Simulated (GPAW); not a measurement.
# Eigenchannels: cyanobenzenedithiol between two Pd chains

The transmission of cyanobenzenedithiol between two Pd chains is taken apart here into eigenchannels, independent ways through the junction (PBE in GPAW, DZP basis). They are numbered by size at each energy, so that one number can stand for different waves at different energies. Both spins are treated alike.

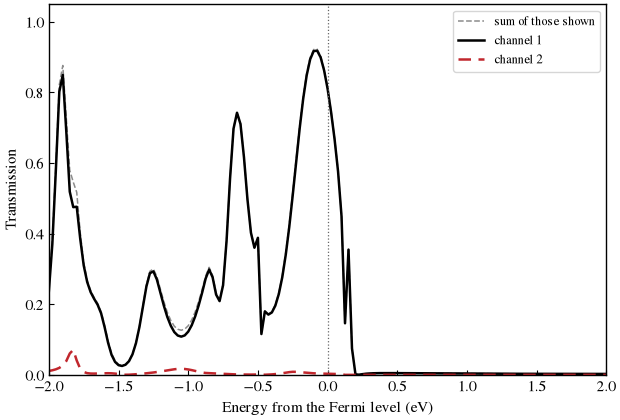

At the Fermi level channel 1, channel 2 and channel 3 pass 0.81, 0.00 and 0.00 of an electron wave for each spin; at low temperature practically all the current takes one of them.

Values given without a source come from calculations.

Cost of the run (GPAW, transmission, PBE, LCAO, H3Pd16C7S2N, 29 atoms, k-mesh 1×1×2, basis dzp, transverse mesh 1×1): 23 min of wall time on 1 thread of Arm Neoverse N1, shared host.
